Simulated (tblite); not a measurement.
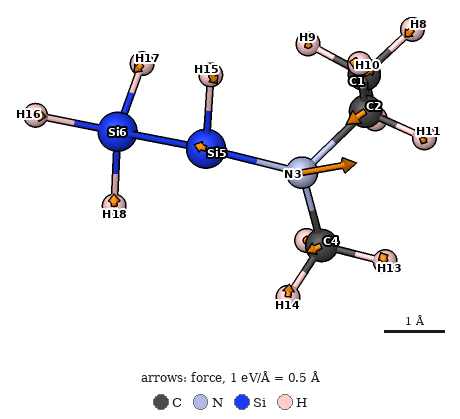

Starting geometry of C3H12NSi2 (multiplicity 2) with the computed forces as orange arrows. The picture is a ball-and-stick view, seen face on.

Computed with GFN2-xTB geometry optimisation, gas phase (tblite 0.8.0). 

> Is this structure relaxed? If not, where do the atoms go?

It isn't relaxed: the largest force vector, on the N atom, is 1.96 eV/Å. The final displacements have little in common with the starting forces (cosine between the two patterns 0.16). An H atom moves most after the best rigid fit: 0.61 Å. Largest moves by element: H 0.61 Å, Si 0.18 Å, C 0.18 Å, N 0.13 Å. Some distances before and after: C–N 1.490 → 1.440 Å, H–Si 1.494 → 1.471 Å, C–N 1.458 → 1.437 Å, C–H 1.103 → 1.087 Å. Among the angles between lasting bonds that change: Si–Si–H 111.3° → 124.2°, Si–Si–H 111.1° → 118.1°, N–Si–H 107.1° → 101.2°. The energy falls by 4.50 kcal/mol in 117 geometry steps.

The GFN2-xTB geometry optimisation behind this (18 atoms in its input) took 1.6 s (wall time) on one thread of AMD EPYC, with a peak memory of 0.18 GiB. The host was shared with other jobs, which can slow a run.
